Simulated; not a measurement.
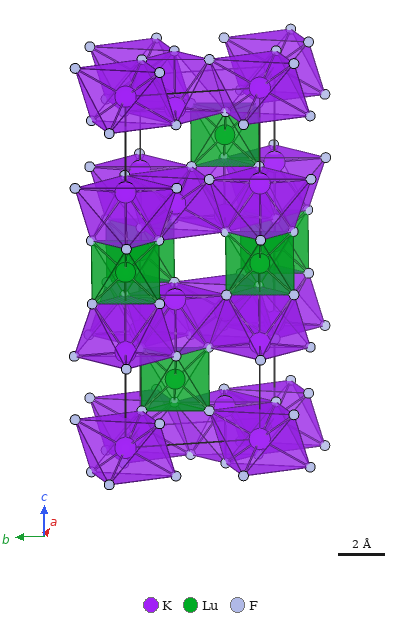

The structure as given in the input (polyhedral view of the cell 3 times as large as that of the calculation, set on its symmetry axes, seen at an oblique angle; polyhedra are completed across the faces of the cell).

Run report: K₃LuF₆, geometry relaxation (part 1 of 3)

System: K₃LuF₆ (10 atoms in the cell).
Method: DFT, r2SCAN+rVV10, plane waves, PAW, no spin polarisation.

The structure was built on a prototype by a generator; it need not be a known phase. The geometry comes from this level: PBEsol.

The input
```yaml
crystal:
  lattice:
    - [3.2251879013, 1.8620631046, 5.1838642907]
    - [-3.2251879013, 1.8620631046, 5.1838642907]
    - [0.0, -3.7241262044, 5.1838642924]
  atoms:
    - { symbol: K, position: [0.0, 0.0, 0.0] }
    - { symbol: K, position: [0.7273317105, 0.7273317105, 0.7273317105] }
    - { symbol: K, position: [0.2726682895, 0.2726682895, 0.2726682895] }
    - { symbol: Lu, position: [0.5, 0.5, 0.5] }
    - { symbol: F, position: [0.6995447196, 0.1736813388, 0.3809747087] }
    - { symbol: F, position: [0.6190252913, 0.3004552804, 0.8263186612] }
    - { symbol: F, position: [0.8263186612, 0.6190252913, 0.3004552804] }
    - { symbol: F, position: [0.1736813388, 0.3809747087, 0.6995447196] }
    - { symbol: F, position: [0.3809747087, 0.6995447196, 0.1736813388] }
    - { symbol: F, position: [0.3004552804, 0.8263186612, 0.6190252913] }
kpoints:
  mp_grid: { grid: [4, 4, 4] }
hamiltonian:
  xc: r2scan
  dispersion: rvv10
scf:
  occupations: { method: fermi_dirac, width: 0.03 }
relax:
  f_tol: 0.01
  cell: {}
  max_steps: 120
output:
  write_density: true
  write_potential: true
  elf: true
  volumetric_format: npy
```

Machine: 4 threads of Intel Xeon @ 2.50GHz (Skylake/Cascade Lake), 189 GiB of memory available, shared host.

Launch command:
```bash
dft run input.yaml --threads 4 --pin off --max-ram 4608MiB --backend cpu --events-out ev --progress --plain --runs-dir out
```

Log
```
Engine: dft, x86_64-unknown-linux-gnu
Pseudopotentials: kind: paw
Pseudopotential: K, paw, valence charge 9, recommended cutoff 500 eV (meta_gga), K.paw
Pseudopotential: Lu, paw, valence charge 25, recommended cutoff 500 eV (meta_gga), Lu.paw
Pseudopotential: F, paw, valence charge 7, recommended cutoff 500 eV (meta_gga), F.paw
Functional definition: r2SCAN+rVV10
  parameter k0 = 0.174
  parameter k1 = 0.065
  parameter a1 = 4.9479
  exchange = r2scan_x(k0 = k0, k1 = k1, a1 = a1)
  correlation = r2scan_c + rvv10(11.95, 0.0093)
Crystal: 10 atoms, lattice volume = 186.790 Å³
Basis set: ecut = 500 eV, 4753 PW (Γ), exchange–correlation on 216×216×216 points (64 copies of the dense FFT grid, shifted against one another)
Bands: 57, of which v1, the nominal top of the filled ones, is band 47 counted from 1 (46 counted from 0)
Symmetry: 6 space group operations
Space group: R-3 (ITA 148), of the structure as read, at distance tolerance 5.7e-5 Å
k-points: 14 of 64
Non-local potential: K, projectors of the file, l = 0: 3, l = 1: 2, l = 2: 2
Non-local potential: Lu, projectors of the file, l = 0: 3, l = 1: 2, l = 2: 2, l = 3: 3
Non-local potential: F, projectors of the file, l = 0: 2, l = 1: 2, l = 2: 1
PAW form: soft (Blöchl's): semilocal exchange-correlation on the pseudo side does not see the compensation charge
rVV10 density: all electrons in the spheres
PAW frozen core: K, regenerated for the run's functional (the file was generated under x = pbe(κ = 0.804, μ = 0.2195149727645171), c = pbe(β = 0.06672455060314922))
PAW frozen core: Lu, regenerated for the run's functional (the file was generated under x = pbe(κ = 0.804, μ = 0.2195149727645171), c = pbe(β = 0.06672455060314922))
PAW frozen core: F, regenerated for the run's functional (the file was generated under x = pbe(κ = 0.804, μ = 0.2195149727645171), c = pbe(β = 0.06672455060314922))
PAW one-centre angular grid: K, 302 points (default); XC on 160 Gauss nodes
PAW one-centre angular grid: Lu, 974 points (default); XC on 160 Gauss nodes
PAW one-centre angular grid: F, 302 points (default); XC on 160 Gauss nodes
Initial density: superposition of atomic densities (neutral atoms: chi_scale 0, normalization atom), corrected by the library's trained network
Initial wavefunctions: pseudopotential atomic-orbital guess
Functional: x = r2scan, c = r2scan + rvv10(b = 11.95, C = 0.0093); τ floored in thin density (d = 2e-4 eV/Å³)
SCF iter   1: F=—  HF=-24240.461487 eV  |F-HF|=—  |Δ(HF+E_count)|=         —  Δρ=6.80e-3  dr2=7.11e-2  dr2_τ=1.93e-1  ethr=1.77e-3  ⟨swp⟩=6.7  Hψ=3139  notcnv=0  defer=11
preconditioner: auto → Resta (q_TF=auto, 2.433 Å⁻¹)  ε∞=3.0  [insulator: Δε(μ)=6.398 eV  Ē_g=18.443 eV  σ=0.030 eV  W_gap=1.00  n_scr=58 (ndim 8)  ℏωp=26.1 eV  f_vac=0.234  D(μ)=0.00/eV (n_scr^D=0)  ε∞_Penn≈3.0]
SCF iter   2: F=—  HF=-24240.636952 eV  |F-HF|=—  |Δ(HF+E_count)|=   1.75e-1  Δρ=3.85e-3  dr2=1.53e-2  dr2_τ=4.41e-3  ethr=7.57e-5  ⟨swp⟩=3.1  Hψ=1748  notcnv=0  defer=58
SCF iter   3: F=—  HF=-24240.627975 eV  |F-HF|=—  |Δ(HF+E_count)|=   8.98e-3  Δρ=2.29e-3  dr2=4.85e-3  dr2_τ=6.82e-4  ethr=1.62e-5  ⟨swp⟩=2.2  Hψ=1483  notcnv=0  defer=58
SCF iter   4: F=—  HF=-24240.627227 eV  |F-HF|=—  |Δ(HF+E_count)|=   7.48e-4  Δρ=6.86e-4  dr2=8.24e-4  dr2_τ=8.39e-5  ethr=5.16e-6  ⟨swp⟩=3.0  Hψ=1574  notcnv=0  defer=58
SCF iter   5: F=—  HF=-24240.627078 eV  |F-HF|=—  |Δ(HF+E_count)|=   1.49e-4  Δρ=1.72e-4  dr2=3.68e-5  dr2_τ=5.54e-6  ethr=8.76e-7  ⟨swp⟩=3.0  Hψ=1621  notcnv=0  defer=58
SCF iter   6: F=—  HF=-24240.626895 eV  |F-HF|=—  |Δ(HF+E_count)|=   1.83e-4  Δρ=3.92e-5  dr2=4.51e-6  dr2_τ=2.70e-7  ethr=3.91e-8  ⟨swp⟩=3.0  Hψ=1696  notcnv=0  defer=58
SCF iter   7: F=—  HF=-24240.626896 eV  |F-HF|=—  |Δ(HF+E_count)|=   6.00e-7  Δρ=8.14e-6  dr2=1.56e-7  dr2_τ=1.85e-8  ethr=4.80e-9  ⟨swp⟩=2.0  Hψ=1260  notcnv=0  defer=58
SCF iter   8: F=-24240.626896 eV  HF=-24240.626896 eV  |F-HF|=8.69e-10  |Δ(HF+E_count)|=   1.26e-7  Δρ=1.86e-6  dr2=8.20e-9  dr2_τ=9.30e-10  ethr=1.06e-10  ⟨swp⟩=7.0  Hψ=4484  notcnv=0
SCF 1 converged in 8 iterations: F = -24240.626896 eV  dr2 = 8.20e-9
  greatest PAW one-centre occupation: 0.997 electrons in one spin orbital (limit 2), on the Lu atom at site 3 (counted from 0), in its partial waves of l = 3
relax step   1: F+E_penalty+E_count = -24240.62689580 eV  Δ(F+E_penalty+E_count) = +0.000e0 eV  max|allowed force component| = 2.791e-2 eV/Å  Δτ_max = 0.0000 Å  P = -0.548 GPa  Ω = 186.790 Å³  (8 SCF iters, dr2 threshold 1.00e-7 eV, accepted)
Crystal: 10 atoms, lattice volume = 182.753 Å³
Basis set: ecut = 500 eV, 4639 PW (Γ), exchange–correlation on 216×216×216 points (64 copies of the dense FFT grid, shifted against one another)
rVV10 density: all electrons in the spheres
Initial density: handed on by an earlier stage of this run
Initial wavefunctions: those handed on with the density
iter 1 solved again at ethr=3.79e-5 eV; its pass at ethr=3.10e-3 eV (dr2=3.56e-2 eV) is discarded
SCF iter   1: F=—  HF=-24240.758964 eV  |F-HF|=—  |Δ(HF+E_count)|=         —  Δρ=4.31e-3  dr2=3.65e-2  dr2_τ=2.83e-1  ethr=3.79e-5  ⟨swp⟩=3.0  Hψ=3537  notcnv=0
preconditioner: auto → Resta (q_TF=auto, 2.442 Å⁻¹)  ε∞=3.1  [insulator: Δε(μ)=6.112 eV  Ē_g=18.274 eV  σ=0.030 eV  W_gap=1.00  n_scr=56 (ndim 8)  ℏωp=26.3 eV  f_vac=0.226  D(μ)=0.00/eV (n_scr^D=0)  ε∞_Penn≈3.1]
SCF iter   2: F=—  HF=-24240.642695 eV  |F-HF|=—  |Δ(HF+E_count)|=   1.16e-1  Δρ=1.82e-3  dr2=5.63e-3  dr2_τ=6.36e-4  ethr=3.79e-5  ⟨swp⟩=4.1  Hψ=1754  notcnv=0
SCF iter   3: F=—  HF=-24240.641149 eV  |F-HF|=—  |Δ(HF+E_count)|=   1.55e-3  Δρ=6.81e-4  dr2=8.63e-4  dr2_τ=8.39e-5  ethr=5.99e-6  ⟨swp⟩=2.0  Hψ=1460  notcnv=0  defer=55
SCF iter   4: F=—  HF=-24240.640550 eV  |F-HF|=—  |Δ(HF+E_count)|=   5.99e-4  Δρ=3.57e-4  dr2=1.52e-4  dr2_τ=2.40e-5  ethr=9.18e-7  ⟨swp⟩=2.0  Hψ=1399  notcnv=0  defer=55
SCF iter   5: F=—  HF=-24240.640572 eV  |F-HF|=—  |Δ(HF+E_count)|=   2.14e-5  Δρ=1.38e-4  dr2=3.16e-5  dr2_τ=3.35e-6  ethr=1.62e-7  ⟨swp⟩=2.0  Hψ=1002  notcnv=0  defer=55
SCF iter   6: F=—  HF=-24240.640583 eV  |F-HF|=—  |Δ(HF+E_count)|=   1.09e-5  Δρ=3.70e-5  dr2=2.17e-6  dr2_τ=2.70e-7  ethr=3.36e-8  ⟨swp⟩=2.0  Hψ=1398  notcnv=0  defer=55
SCF iter   7: F=-24240.640584 eV  HF=-24240.640584 eV  |F-HF|=1.50e-7  |Δ(HF+E_count)|=   1.20e-6  Δρ=9.54e-6  dr2=1.69e-7  dr2_τ=2.06e-8  ethr=1.06e-9  ⟨swp⟩=8.8  Hψ=5841  notcnv=0
SCF 2 converged in 7 iterations: F = -24240.640584 eV  dr2 = 1.69e-7
relax step   2: F+E_penalty+E_count = -24240.64058391 eV  Δ(F+E_penalty+E_count) = -1.369e-2 eV  max|allowed force component| = 3.584e-2 eV/Å  Δτ_max = 0.0374 Å  P = -0.010 GPa  Ω = 182.753 Å³  energy of the carried Pulay correction = +1.931e-3 eV  (7 SCF iters, dr2 threshold 1.00e-6 eV, accepted)
Crystal: 10 atoms, lattice volume = 181.984 Å³
Basis set: ecut = 500 eV, 4615 PW (Γ), exchange–correlation on 216×216×216 points (64 copies of the dense FFT grid, shifted against one another)
rVV10 density: all electrons in the spheres
iter 1 solved again at ethr=9.11e-6 eV; its pass at ethr=3.10e-3 eV (dr2=8.56e-3 eV) is discarded
SCF iter   1: F=—  HF=-24240.656072 eV  |F-HF|=—  |Δ(HF+E_count)|=         —  Δρ=2.23e-3  dr2=8.66e-3  dr2_τ=1.18e-1  ethr=9.11e-6  ⟨swp⟩=2.0  Hψ=3611  notcnv=0
preconditioner: auto → Resta (q_TF=auto, 2.444 Å⁻¹)  ε∞=3.1  [insulator: Δε(μ)=5.989 eV  Ē_g=18.269 eV  σ=0.030 eV  W_gap=1.00  n_scr=56 (ndim 8)  ℏωp=26.4 eV  f_vac=0.225  D(μ)=0.00/eV (n_scr^D=0)  ε∞_Penn≈3.1]
SCF iter   2: F=—  HF=-24240.644587 eV  |F-HF|=—  |Δ(HF+E_count)|=   1.15e-2  Δρ=1.04e-3  dr2=2.20e-3  dr2_τ=1.68e-4  ethr=9.11e-6  ⟨swp⟩=3.1  Hψ=1722  notcnv=0
SCF iter   3: F=—  HF=-24240.643910 eV  |F-HF|=—  |Δ(HF+E_count)|=   6.76e-4  Δρ=3.66e-4  dr2=1.76e-4  dr2_τ=2.86e-5  ethr=2.34e-6  ⟨swp⟩=2.0  Hψ=1296  notcnv=0
SCF iter   4: F=—  HF=-24240.643856 eV  |F-HF|=—  |Δ(HF+E_count)|=   5.45e-5  Δρ=1.95e-4  dr2=4.71e-5  dr2_τ=6.60e-6  ethr=1.87e-7  ⟨swp⟩=2.0  Hψ=1456  notcnv=0
SCF iter   5: F=—  HF=-24240.643659 eV  |F-HF|=—  |Δ(HF+E_count)|=   1.97e-4  Δρ=7.33e-5  dr2=1.20e-5  dr2_τ=1.19e-6  ethr=5.02e-8  ⟨swp⟩=2.0  Hψ=1456  notcnv=0
SCF iter   6: F=—  HF=-24240.643660 eV  |F-HF|=—  |Δ(HF+E_count)|=   1.72e-6  Δρ=2.57e-5  dr2=1.69e-6  dr2_τ=1.23e-7  ethr=1.27e-8  ⟨swp⟩=2.0  Hψ=1167  notcnv=0
SCF iter   7: F=—  HF=-24240.643661 eV  |F-HF|=—  |Δ(HF+E_count)|=   3.19e-7  Δρ=1.16e-5  dr2=2.19e-7  dr2_τ=2.07e-8  ethr=1.80e-9  ⟨swp⟩=2.0  Hψ=1176  notcnv=0
SCF iter   8: F=-24240.643661 eV  HF=-24240.643661 eV  |F-HF|=7.79e-9  |Δ(HF+E_count)|=   1.71e-7  Δρ=2.10e-6  dr2=1.09e-8  dr2_τ=7.45e-10  ethr=1.09e-10  ⟨swp⟩=7.9  Hψ=4502  notcnv=0
SCF 3 converged in 8 iterations: F = -24240.643661 eV  dr2 = 1.09e-8
relax step   3: F+E_penalty+E_count = -24240.64366081 eV  Δ(F+E_penalty+E_count) = -3.077e-3 eV  max|allowed force component| = 1.905e-2 eV/Å  Δτ_max = 0.0298 Å  P = +0.102 GPa  Ω = 181.984 Å³  energy of the carried Pulay correction = +2.307e-3 eV  (8 SCF iters, dr2 threshold 1.02e-7 eV, accepted)
Crystal: 10 atoms, lattice volume = 182.163 Å³
Basis set: ecut = 500 eV, 4657 PW (Γ), exchange–correlation on 216×216×216 points (64 copies of the dense FFT grid, shifted against one another)
rVV10 density: all electrons in the spheres
iter 1 solved again at ethr=2.45e-5 eV; its pass at ethr=3.10e-3 eV (dr2=2.30e-2 eV) is discarded
SCF iter   1: F=—  HF=-24240.670519 eV  |F-HF|=—  |Δ(HF+E_count)|=         —  Δρ=3.03e-3  dr2=2.47e-2  dr2_τ=1.91e-1  ethr=2.45e-5  ⟨swp⟩=2.7  Hψ=3453  notcnv=0
preconditioner: auto → Resta (q_TF=auto, 2.443 Å⁻¹)  ε∞=3.1  [insulator: Δε(μ)=5.849 eV  Ē_g=18.218 eV  σ=0.030 eV  W_gap=1.00  n_scr=56 (ndim 8)  ℏωp=26.4 eV  f_vac=0.223  D(μ)=0.00/eV (n_scr^D=0)  ε∞_Penn≈3.1]
SCF iter   2: F=—  HF=-24240.644743 eV  |F-HF|=—  |Δ(HF+E_count)|=   2.58e-2  Δρ=1.35e-3  dr2=5.22e-3  dr2_τ=3.38e-4  ethr=2.45e-5  ⟨swp⟩=3.0  Hψ=1705  notcnv=0
SCF iter   3: F=—  HF=-24240.642795 eV  |F-HF|=—  |Δ(HF+E_count)|=   1.95e-3  Δρ=3.58e-4  dr2=2.19e-4  dr2_τ=2.30e-5  ethr=5.55e-6  ⟨swp⟩=2.0  Hψ=1414  notcnv=0
SCF iter   4: F=—  HF=-24240.642898 eV  |F-HF|=—  |Δ(HF+E_count)|=   1.03e-4  Δρ=1.61e-4  dr2=4.29e-5  dr2_τ=5.41e-6  ethr=2.33e-7  ⟨swp⟩=2.0  Hψ=1385  notcnv=0
SCF iter   5: F=—  HF=-24240.642897 eV  |F-HF|=—  |Δ(HF+E_count)|=   1.55e-6  Δρ=6.69e-5  dr2=6.37e-6  dr2_τ=8.40e-7  ethr=4.56e-8  ⟨swp⟩=2.0  Hψ=1456  notcnv=0
SCF iter   6: F=—  HF=-24240.642690 eV  |F-HF|=—  |Δ(HF+E_count)|=   2.06e-4  Δρ=3.09e-5  dr2=1.32e-6  dr2_τ=1.52e-7  ethr=6.78e-9  ⟨swp⟩=2.0  Hψ=1456  notcnv=0
SCF iter   7: F=—  HF=-24240.642690 eV  |F-HF|=—  |Δ(HF+E_count)|=   1.17e-7  Δρ=1.63e-5  dr2=3.63e-7  dr2_τ=4.56e-8  ethr=1.41e-9  ⟨swp⟩=2.0  Hψ=1456  notcnv=0
SCF iter   8: F=—  HF=-24240.642690 eV  |F-HF|=—  |Δ(HF+E_count)|=   2.27e-7  Δρ=4.09e-6  dr2=3.41e-8  dr2_τ=2.16e-9  ethr=3.86e-10  ⟨swp⟩=2.0  Hψ=1274  notcnv=0
SCF iter   9: F=-24240.642690 eV  HF=-24240.642690 eV  |F-HF|=1.08e-9  |Δ(HF+E_count)|=   3.72e-8  Δρ=6.66e-7  dr2=9.71e-10  dr2_τ=6.55e-11  ethr=3.38e-11  ⟨swp⟩=7.0  Hψ=4305  notcnv=0
SCF 4 converged in 9 iterations: F = -24240.642690 eV  dr2 = 9.71e-10
relax step   4: F+E_penalty+E_count = -24240.64269044 eV  Δ(F+E_penalty+E_count) = +9.704e-4 eV  max|allowed force component| = 3.878e-2 eV/Å  Δτ_max = 0.0447 Å  P = -0.035 GPa  Ω = 182.163 Å³  energy of the carried Pulay correction = +2.219e-3 eV  (9 SCF iters, dr2 threshold 3.18e-8 eV, rejected (line search))
Crystal: 10 atoms, lattice volume = 182.093 Å³
Basis set: ecut = 500 eV, 4669 PW (Γ), exchange–correlation on 216×216×216 points (64 copies of the dense FFT grid, shifted against one another)
rVV10 density: all electrons in the spheres
iter 1 solved again at ethr=8.02e-6 eV; its pass at ethr=3.10e-3 eV (dr2=7.54e-3 eV) is discarded
```

Cost: the r2SCAN+rVV10 relaxation behind this (10 atoms in its input) took 2.4 min on 4 threads of Intel Xeon at 2.5 GHz (Skylake/Cascade Lake). The machine was shared with other jobs. The program was a development build.
